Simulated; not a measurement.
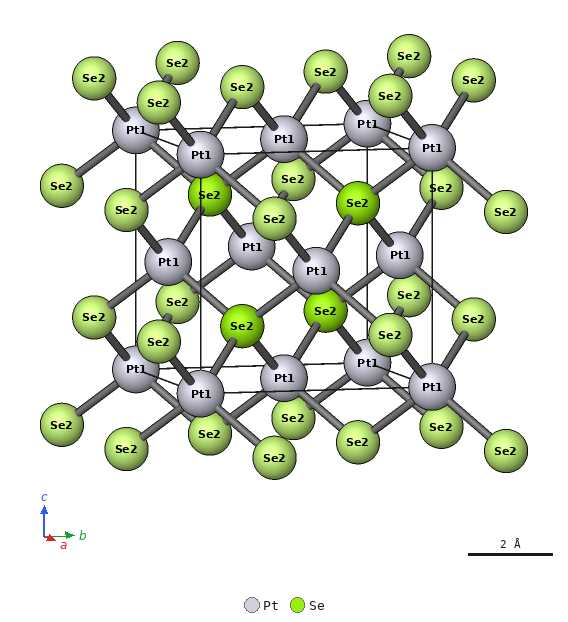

**Figure 1.** The input geometry (ball-and-stick view of the cell 4 times as large as that of the calculation, set on its symmetry axes, seen slightly off an axis; neighbours outside the cell are drawn fainter; atoms are numbered from 1 in the order of the input). An atom can appear more than once, as a periodic image.

# PtSe: geometry relaxation

PtSe (2 atoms in the cell), computed with DFT, PBEsol, PAW with the program's default frozen-core files, scalar-relativistic, no spin polarisation.

The structure was built on a prototype by a generator; it need not be a known phase. It belongs to a series of runs on one base structure; here: cell relaxed at zero pressure. Figures and captions count atoms from 1; the log counts them from 0 in places.

Input
```yaml
crystal:
  lattice:
    - [0.0, 2.8896032426, 2.8896032426]
    - [2.8896032426, 0.0, 2.8896032426]
    - [2.8896032426, 2.8896032426, 0.0]
  atoms:
    - { symbol: Pt, position: [0.0, 0.0, 0.0] }
    - { symbol: Se, position: [0.25, 0.25, 0.25] }
kpoints:
  mp_grid: { grid: [13, 13, 13] }
scf:
  occupations: { method: fermi_dirac, width: 0.1 }
hamiltonian:
  xc: pbesol
  pseudopotentials: { kind: paw }
output:
  forces: true
  stress: true
relax:
  f_tol: 0.005
  max_steps: 40
  cell: {}
```

Run on 1 thread of Arm Neoverse V2, 112 GiB of memory available, shared host.

Launch command:
```bash
dft run input.yaml --threads 1 --pin off --max-ram 2048MiB --backend cpu --events-out ev --progress --plain --runs-dir out
```

Output
```
Engine: dft, aarch64-unknown-linux-gnu
Pseudopotentials: kind: paw
Pseudopotential: Pt, paw, valence charge 18, recommended cutoff 420 eV (normal), Pt.paw
Pseudopotential: Se, paw, valence charge 16, recommended cutoff 420 eV (normal), Se.paw
Functional definition: PBEsol
  exchange = pbesol_x
  correlation = pbesol_c
Crystal: 2 atoms, lattice volume = 48.255 Å³
Basis set: ecut = 420 eV, 941 PW (Γ), exchange–correlation on 60×60×60 points (8 copies of the dense FFT grid, shifted against one another)
Bands: 21, of which v1, the nominal top of the filled ones, is band 17 counted from 1 (16 counted from 0)
Symmetry: 24 space group operations
Space group: F-43m (ITA 216), of the structure as read, at distance tolerance 3.6e-5 Å
k-points: 84 of 2197 (time reversal used)
Non-local potential: Pt, projectors of the file, l = 0: 3, l = 1: 2, l = 2: 2, l = 3: 1
Non-local potential: Se, projectors of the file, l = 0: 2, l = 1: 2, l = 2: 3, l = 3: 1
PAW form: soft (Blöchl's): semilocal exchange-correlation on the pseudo side does not see the compensation charge
PAW frozen core: Pt, regenerated for the run's functional, and the local potential with it (the file was generated under x = pbe(κ = 0.804, μ = 0.2195149727645171), c = pbe(β = 0.06672455060314922))
PAW frozen core: Se, regenerated for the run's functional, and the local potential with it (the file was generated under x = pbe(κ = 0.804, μ = 0.2195149727645171), c = pbe(β = 0.06672455060314922))
PAW one-centre angular grid: Pt, 590 points (default); XC on 64 Gauss nodes
PAW one-centre angular grid: Se, 590 points (default); XC on 64 Gauss nodes
Initial density: superposition of atomic densities (neutral atoms: chi_scale 0, normalization atom), corrected by the library's trained network
Initial wavefunctions: pseudopotential atomic-orbital guess
Functional: x = pbesol(κ = 0.804, μ = 0.12345679012345678), c = pbesol(β = 0.046)
SCF iter   1: F=—  HF=-17807.794299 eV  |F-HF|=—  |Δ(HF+E_count)|=         —  Δρ=4.56e-3  dr2=1.55e-2  ethr=1.77e-3  ⟨swp⟩=5.3  Hψ=7669  notcnv=0
preconditioner: auto → LDOS  [metal: Δε(μ)=0.017 eV  Ē_g=9.190 eV  σ=0.100 eV  W_gap=0.04  n_scr=14 (ndim 8)  ℏωp=21.4 eV  f_vac=0.113  D(μ)=1.96/eV (n_scr^D=14)  β→1.0]
SCF iter   2: F=—  HF=-17807.792648 eV  |F-HF|=—  |Δ(HF+E_count)|=   1.65e-3  Δρ=1.59e-3  dr2=1.18e-3  ethr=4.57e-5  ⟨swp⟩=2.6  Hψ=3622  notcnv=0
SCF iter   3: F=—  HF=-17807.792336 eV  |F-HF|=—  |Δ(HF+E_count)|=   3.12e-4  Δρ=6.39e-4  dr2=2.65e-4  ethr=3.46e-6  ⟨swp⟩=2.0  Hψ=3110  notcnv=0
SCF iter   4: F=—  HF=-17807.792202 eV  |F-HF|=—  |Δ(HF+E_count)|=   1.34e-4  Δρ=3.46e-4  dr2=8.04e-5  ethr=7.79e-7  ⟨swp⟩=2.8  Hψ=2845  notcnv=0
SCF iter   5: F=—  HF=-17807.792185 eV  |F-HF|=—  |Δ(HF+E_count)|=   1.71e-5  Δρ=5.78e-5  dr2=2.20e-6  ethr=2.37e-7  ⟨swp⟩=2.1  Hψ=2207  notcnv=0
SCF iter   6: F=—  HF=-17807.792184 eV  |F-HF|=—  |Δ(HF+E_count)|=   4.91e-7  Δρ=1.38e-5  dr2=1.23e-7  ethr=6.46e-9  ⟨swp⟩=2.5  Hψ=2639  notcnv=0
SCF iter   7: F=-17807.792184 eV  HF=-17807.792184 eV  |F-HF|=1.72e-9  |Δ(HF+E_count)|=   1.63e-8  Δρ=2.04e-6  dr2=2.41e-9  ethr=2.94e-10  ⟨swp⟩=4.0  Hψ=5561  notcnv=0
SCF 1 converged in 7 iterations: F = -17807.792184 eV  dr2 = 2.41e-9
  greatest PAW one-centre occupation: 1.000 electrons in one spin orbital (limit 2), on the Se atom at site 1 (counted from 0), in its partial waves of l = 2
relax step   1: F+E_penalty+E_count = -17807.79218402 eV  Δ(F+E_penalty+E_count) = +0.000e0 eV  max|allowed force component| = 7.401e-17 eV/Å  Δτ_max = 0.0000 Å  P = -7.724 GPa  Ω = 48.255 Å³  (7 SCF iters, dr2 threshold 1.00e-7 eV, accepted)
Crystal: 2 atoms, lattice volume = 43.021 Å³
Basis set: ecut = 420 eV, 869 PW (Γ), exchange–correlation on 60×60×60 points (8 copies of the dense FFT grid, shifted against one another)
Initial density: handed on by an earlier stage of this run
Initial wavefunctions: those handed on with the density
iter 1 solved again at ethr=3.63e-5 eV; its pass at ethr=3.10e-3 eV (dr2=1.23e-2 eV) is discarded
SCF iter   1: F=—  HF=-17807.889837 eV  |F-HF|=—  |Δ(HF+E_count)|=         —  Δρ=5.74e-3  dr2=1.36e-2  ethr=3.63e-5  ⟨swp⟩=2.0  Hψ=9823  notcnv=0
preconditioner: auto → LDOS  [metal: Δε(μ)=0.047 eV  Ē_g=9.980 eV  σ=0.100 eV  W_gap=0.12  n_scr=14 (ndim 8)  ℏωp=22.6 eV  f_vac=0.057  D(μ)=1.60/eV (n_scr^D=14)  β→1.0]
SCF iter   2: F=—  HF=-17807.887651 eV  |F-HF|=—  |Δ(HF+E_count)|=   2.19e-3  Δρ=1.13e-3  dr2=3.40e-4  ethr=3.63e-5  ⟨swp⟩=2.4  Hψ=2540  notcnv=0
SCF iter   3: F=—  HF=-17807.887635 eV  |F-HF|=—  |Δ(HF+E_count)|=   1.64e-5  Δρ=5.80e-4  dr2=1.68e-4  ethr=1.00e-6  ⟨swp⟩=2.0  Hψ=3189  notcnv=0
SCF iter   4: F=—  HF=-17807.887573 eV  |F-HF|=—  |Δ(HF+E_count)|=   6.20e-5  Δρ=8.80e-5  dr2=3.90e-6  ethr=4.93e-7  ⟨swp⟩=2.0  Hψ=2845  notcnv=0
SCF iter   5: F=—  HF=-17807.887573 eV  |F-HF|=—  |Δ(HF+E_count)|=   3.42e-7  Δρ=2.36e-5  dr2=2.75e-7  ethr=1.15e-8  ⟨swp⟩=2.0  Hψ=2850  notcnv=0
SCF iter   6: F=-17807.887572 eV  HF=-17807.887572 eV  |F-HF|=2.76e-9  |Δ(HF+E_count)|=   3.04e-7  Δρ=6.23e-6  dr2=8.26e-9  ethr=5.88e-10  ⟨swp⟩=4.0  Hψ=6039  notcnv=0
SCF 2 converged in 6 iterations: F = -17807.887572 eV  dr2 = 8.26e-9
relax step   2: F+E_penalty+E_count = -17807.88757242 eV  Δ(F+E_penalty+E_count) = -9.539e-2 eV  max|allowed force component| = 4.983e-17 eV/Å  Δτ_max = 0.0000 Å  P = +3.285 GPa  Ω = 43.021 Å³  energy of the carried Pulay correction = +8.798e-4 eV  (6 SCF iters, dr2 threshold 2.00e-7 eV, accepted)
Crystal: 2 atoms, lattice volume = 44.460 Å³
Basis set: ecut = 420 eV, 893 PW (Γ), exchange–correlation on 60×60×60 points (8 copies of the dense FFT grid, shifted against one another)
iter 1 solved again at ethr=3.51e-6 eV; its pass at ethr=3.10e-3 eV (dr2=1.19e-3 eV) is discarded
SCF iter   1: F=—  HF=-17807.899057 eV  |F-HF|=—  |Δ(HF+E_count)|=         —  Δρ=1.73e-3  dr2=1.37e-3  ethr=3.51e-6  ⟨swp⟩=2.1  Hψ=10712  notcnv=0
preconditioner: auto → LDOS  [metal: Δε(μ)=0.049 eV  Ē_g=9.772 eV  σ=0.100 eV  W_gap=0.12  n_scr=14 (ndim 8)  ℏωp=22.3 eV  f_vac=0.076  D(μ)=1.68/eV (n_scr^D=14)  β→1.0]
SCF iter   2: F=—  HF=-17807.898858 eV  |F-HF|=—  |Δ(HF+E_count)|=   1.99e-4  Δρ=3.29e-4  dr2=3.36e-5  ethr=3.51e-6  ⟨swp⟩=2.2  Hψ=2465  notcnv=0
SCF iter   3: F=—  HF=-17807.898854 eV  |F-HF|=—  |Δ(HF+E_count)|=   3.47e-6  Δρ=1.89e-4  dr2=2.06e-5  ethr=9.87e-8  ⟨swp⟩=2.0  Hψ=3186  notcnv=0
SCF iter   4: F=—  HF=-17807.898842 eV  |F-HF|=—  |Δ(HF+E_count)|=   1.19e-5  Δρ=4.24e-5  dr2=9.70e-7  ethr=6.05e-8  ⟨swp⟩=2.0  Hψ=2846  notcnv=0
SCF iter   5: F=-17807.898842 eV  HF=-17807.898842 eV  |F-HF|=6.13e-8  |Δ(HF+E_count)|=   9.68e-8  Δρ=1.01e-5  dr2=4.37e-8  ethr=5.88e-10  ⟨swp⟩=4.0  Hψ=6320  notcnv=0
SCF 3 converged in 5 iterations: F = -17807.898842 eV  dr2 = 4.37e-8
relax step   3: F+E_penalty+E_count = -17807.89884212 eV  Δ(F+E_penalty+E_count) = -1.127e-2 eV  max|allowed force component| = 9.252e-17 eV/Å  Δτ_max = 0.0000 Å  P = -0.589 GPa  Ω = 44.460 Å³  energy of the carried Pulay correction = +6.280e-4 eV  (5 SCF iters, dr2 threshold 2.00e-7 eV, accepted)
Crystal: 2 atoms, lattice volume = 44.235 Å³
iter 1 solved again at ethr=4.76e-8 eV; its pass at ethr=3.10e-3 eV (dr2=1.62e-5 eV) is discarded
SCF iter   1: F=—  HF=-17807.899325 eV  |F-HF|=—  |Δ(HF+E_count)|=         —  Δρ=2.64e-4  dr2=3.06e-5  ethr=4.76e-8  ⟨swp⟩=3.8  Hψ=10453  notcnv=0
preconditioner: auto → LDOS  [metal: Δε(μ)=0.048 eV  Ē_g=9.800 eV  σ=0.100 eV  W_gap=0.12  n_scr=14 (ndim 8)  ℏωp=22.3 eV  f_vac=0.075  D(μ)=1.67/eV (n_scr^D=14)  β→1.0]
SCF iter   2: F=—  HF=-17807.899321 eV  |F-HF|=—  |Δ(HF+E_count)|=   4.19e-6  Δρ=5.54e-5  dr2=9.24e-7  ethr=4.76e-8  ⟨swp⟩=2.1  Hψ=2475  notcnv=0
SCF iter   3: F=—  HF=-17807.899321 eV  |F-HF|=—  |Δ(HF+E_count)|=   5.03e-8  Δρ=2.97e-5  dr2=4.34e-7  ethr=5.88e-10  ⟨swp⟩=4.0  Hψ=6394  notcnv=0
SCF iter   4: F=-17807.899320 eV  HF=-17807.899320 eV  |F-HF|=5.69e-9  |Δ(HF+E_count)|=   1.32e-7  Δρ=3.99e-6  dr2=8.74e-9  ethr=5.88e-10  ⟨swp⟩=3.0  Hψ=6671  notcnv=0
SCF 4 converged in 4 iterations: F = -17807.899320 eV  dr2 = 8.74e-9
relax step   4: F+E_penalty+E_count = -17807.89932047 eV  Δ(F+E_penalty+E_count) = -4.784e-4 eV  max|allowed force component| = 5.089e-17 eV/Å  Δτ_max = 0.0000 Å  P = -0.034 GPa  Ω = 44.235 Å³  energy of the carried Pulay correction = +6.668e-4 eV  (4 SCF iters, dr2 threshold 2.00e-7 eV, accepted)
Basis set: ecut = 420 eV, 893 PW (Γ), exchange–correlation on 54×54×54 points (8 copies of the dense FFT grid, shifted against one another)
Initial wavefunctions: pseudopotential atomic-orbital guess (no wavefunctions were taken with the density)
iter 1 solved again at ethr=2.01e-7 eV; its pass at ethr=3.10e-3 eV (dr2=6.82e-5 eV) is discarded
SCF iter   1: F=—  HF=-17807.898523 eV  |F-HF|=—  |Δ(HF+E_count)|=         —  Δρ=1.49e-4  dr2=1.57e-6  ethr=2.01e-7  ⟨swp⟩=3.0  Hψ=12038  notcnv=0
preconditioner: auto → LDOS  [metal: Δε(μ)=0.048 eV  Ē_g=9.801 eV  σ=0.100 eV  W_gap=0.12  n_scr=14 (ndim 8)  ℏωp=22.3 eV  f_vac=0.073  D(μ)=1.67/eV (n_scr^D=14)  β→1.0]
SCF iter   2: F=—  HF=-17807.898529 eV  |F-HF|=—  |Δ(HF+E_count)|=   6.41e-6  Δρ=2.67e-5  dr2=1.75e-7  ethr=4.61e-9  ⟨swp⟩=2.0  Hψ=3184  notcnv=0
SCF iter   3: F=—  HF=-17807.898529 eV  |F-HF|=—  |Δ(HF+E_count)|=   2.18e-7  Δρ=5.48e-6  dr2=9.25e-9  ethr=5.14e-10  ⟨swp⟩=2.0  Hψ=3196  notcnv=0
SCF iter   4: F=—  HF=-17807.898529 eV  |F-HF|=—  |Δ(HF+E_count)|=   1.32e-8  Δρ=1.44e-6  dr2=5.49e-10  ethr=2.72e-11  ⟨swp⟩=2.0  Hψ=2873  notcnv=0
SCF iter   5: F=—  HF=-17807.898529 eV  |F-HF|=—  |Δ(HF+E_count)|=  7.64e-11  Δρ=3.15e-7  dr2=4.04e-11  ethr=1.61e-12  ⟨swp⟩=2.0  Hψ=3095  notcnv=0
SCF iter   6: F=-17807.898529 eV  HF=-17807.898529 eV  |F-HF|=3.64e-12  |Δ(HF+E_count)|=  3.64e-12  Δρ=6.98e-8  dr2=3.91e-12  ethr=1.00e-12  ⟨swp⟩=5.0  Hψ=7482  notcnv=0
SCF 5 converged in 6 iterations: F = -17807.898529 eV  dr2 = 3.91e-12
relax step   5: F+E_penalty+E_count = -17807.89852886 eV  Δ(F+E_penalty+E_count) = +7.916e-4 eV  max|allowed force component| = 5.089e-17 eV/Å  Δτ_max = 0.0000 Å  P = -0.025 GPa  Ω = 44.235 Å³  stress off target by 2.53e-2 GPa  SCF on the basis re-selected at this cell (its energy is not comparable with the rows above)  (6 SCF iters)
```

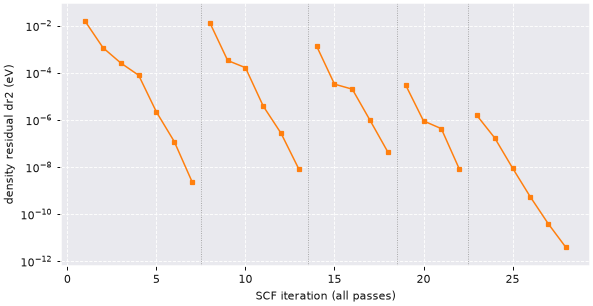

**Figure 2.** Convergence of the self-consistent field: density residual dr2 against the SCF iteration. The dotted lines part the SCF passes of the relaxation: geometry steps, rejected trials and re-solves on a re-selected basis. The 5 passes take 4 to 7 iterations each, 28 in all.

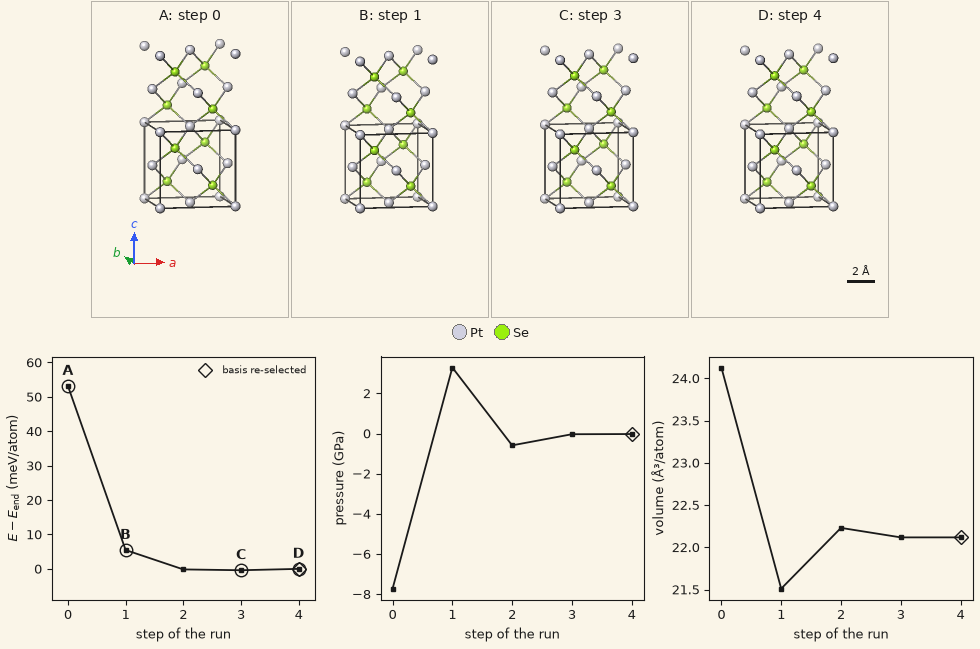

**Figure 3.** Frames of the relaxation (ball-and-stick view of the cell 4 times as large as that of the calculation, set on its symmetry axes, repeated 1 × 1 × 2, seen slightly off an axis) above the curves, on which the letters mark them (the first geometry is step 0 here and step 1 in the log).

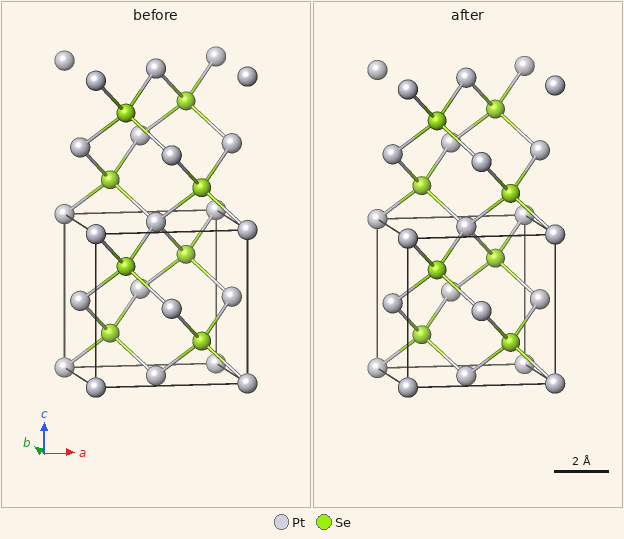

**Figure 4.** Before (left) and after (right) the relaxation, at one scale (ball-and-stick view of the cell 4 times as large as that of the calculation, set on its symmetry axes, repeated 1 × 1 × 2, seen slightly off an axis). After 3 geometry steps the energy has fallen by 53.6 meV per atom. All forces vanish by symmetry, so only the cell relaxes. Pressure: −7.72 GPa at the start and −0.03 GPa at the end. The atoms keep their places relative to the cell (all moves are under 0.005 Å). The volume changes by −8.3 %, with a = b = c 5.779 → 5.614 Å (−2.9 %). Among the contacts that change: Pt1–Se2 2.502 → 2.431 Å. The space group stays F-43m (No. 216). A last SCF at the same geometry on a re-selected plane-wave basis shifts the energy by +0.4 meV per atom. (Atoms are counted from 1 in the order of the input.)

```
basis re-selected at this cell: Δ(F+E_penalty+E_count) = +7.916e-4 eV, ΔP = +0.009 GPa vs the last step (what re-selecting the basis moved, of the pressure what is left beyond the Pulay correction that the steps carried, after the strain that the cell walked since its last selection, with what the two solves' SCF thresholds leave and, on support functions, any second-order correction that the steps lacked; it is no measure of the basis error at this ecutwfc). The dense FFT grid was sized anew with the basis: this SCF ran on 27×27×27 points, the steps before it on 30×30×30, so part of this shift can come from that change (see relax.cell in the input reference). This SCF's stress stands 2.53e-2 GPa from its target on what of the cell is left free (relax.cell.stress_tol is 5.00e-2 GPa) and its largest allowed force component is 5.09e-17 eV/Å (relax.f_tol is 5.00e-3 eV/Å): within both
SCF converged after 6 iterations
Free energy (F): -17807.898529 eV
Harris-Foulkes:  -17807.898529 eV  (|F-HF|=3.64e-12)
Internal energy: -17807.843141 eV  (E = F + TS)
E sigma→0 (E₀):  -17807.870835 eV
Entropy (-TS):   -0.055388 eV (-27.694 meV/atom)
Fermi energy:    12.181382 eV
--- Per-component energies (eV) ---
  E_band       = -668.035199
  E_kinetic    = 756.966932
  E_local      = -4693.902651  (includes V_loc(G=0)·N_el)
  E_nonlocal   = -385.806570
  E_hartree    = 2066.028749
  E_xc         = -362.486961
  E_vxc        = -399.016526  (∫ρ·V_xc dr)
  E_paw        = -11187.190002  (= ΣΔE_a)
  E_vpaw       = -78.333474  (= ΣTr[D̂ρ^β])
  E_aug_tail   = -0.000429  (compensation charges beyond the density's cutoff)
  E_ewald      = -4002.747639
  E_core_change = 1.295432  (= ΣΔE_core)
  E_smearing   = -0.055388  (= −TS)
  E_closure    = 0.000000  (closes the sum)
  Σ components = -17807.898529   (vs F -17807.898529, Δ=0.00e0)
--- Forces (eV/Å), atoms counted from 1 ---
  atom   1  Pt    -0.00000000    -0.00000000    -0.00000000
  atom   2  Se    -0.00000000    -0.00000000     0.00000000
  max |Σ_I F_I| component: 3.24e-16 eV/Å
--- Stress (GPa, compression-positive) ---
       -0.025283       0.000000       0.000000
        0.000000      -0.025283       0.000000
        0.000000       0.000000      -0.025283
  P = ⅓ Tr σ = -0.0253 GPa (-0.253 kbar)
--- Relaxed structure (4 steps of the walk, 4 accepted, 1 SCFs on fresh bases) ---
  F+E_penalty+E_count = -17807.89852886 eV   max|allowed force component| = 5.089e-17 eV/Å   (the final SCF, on the basis selected at the relaxed cell)
  cell:  # Å, volume = 44.2353 Å³
    - [-8.662132455922502e-33, 2.8070242800946095, 2.8070242800946095]
    - [2.8070242800946095, -6.063492719145751e-33, 2.8070242800946095]
    - [2.8070242800946095, 2.8070242800946095, -1.16684019553309e-32]
  atoms:
    - { symbol: Pt, position: [8.831168025742467e-34, -8.497916402129543e-34, -1.1719348763721136e-33] }
    - { symbol: Se, position: [0.24999999999999997, 0.24999999999999997, 0.24999999999999997] }
```

Trajectory as extended XYZ (Å, eV, eV/Å), 5 frames, from step=1 to step=5
```
2
Lattice="0.0000 2.8896 2.8896 2.8896 0.0000 2.8896 2.8896 2.8896 0.0000" Properties=species:S:1:pos:R:3:forces:R:3 step=1 energy=-17807.79218 pressure_GPa=-7.72
Pt    0.0000    0.0000    0.0000    0.0000   0.0000   0.0000
Se    1.4448    1.4448    1.4448    0.0000   0.0000   0.0000
2
Lattice="0.0000 2.7811 2.7811 2.7811 0.0000 2.7811 2.7811 2.7811 0.0000" Properties=species:S:1:pos:R:3:forces:R:3 step=2 energy=-17807.88757 pressure_GPa=3.29
Pt    0.0000    0.0000    0.0000    0.0000   0.0000   0.0000
Se    1.3906    1.3906    1.3906    0.0000   0.0000   0.0000
2
Lattice="0.0000 2.8118 2.8118 2.8118 0.0000 2.8118 2.8118 2.8118 0.0000" Properties=species:S:1:pos:R:3:forces:R:3 step=3 energy=-17807.89884 pressure_GPa=-0.59
Pt    0.0000    0.0000    0.0000    0.0000   0.0000   0.0000
Se    1.4059    1.4059    1.4059    0.0000   0.0000   0.0000
2
Lattice="0.0000 2.8070 2.8070 2.8070 0.0000 2.8070 2.8070 2.8070 0.0000" Properties=species:S:1:pos:R:3:forces:R:3 step=4 energy=-17807.89932 pressure_GPa=-0.03
Pt    0.0000    0.0000    0.0000    0.0000   0.0000   0.0000
Se    1.4035    1.4035    1.4035    0.0000   0.0000   0.0000
2
Lattice="0.0000 2.8070 2.8070 2.8070 0.0000 2.8070 2.8070 2.8070 0.0000" Properties=species:S:1:pos:R:3:forces:R:3 step=5 energy=-17807.89853 pressure_GPa=-0.03
Pt    0.0000    0.0000    0.0000    0.0000   0.0000   0.0000
Se    1.4035    1.4035    1.4035    0.0000   0.0000   0.0000
```

Results in brief

- outcome: converged
- space group (tolerance 0.01 Å): F-43m (216)
- electrons treated: 34
- free energy: −17807.8985 eV
- Fermi energy: 12.181 eV
- pressure: −0.03 GPa
- final volume: 44.24 Å³
- largest force (length of the vector) at the end: under 0.001 eV/Å
- final cell: a = 3.970 Å, b = 3.970 Å, c = 3.970 Å, α = 60.00°, β = 60.00°, γ = 60.00°
- wall time: 31 s
- peak memory: 0.39 GiB

Remarks

Spin–orbit coupling is left out, which matters for Pt.
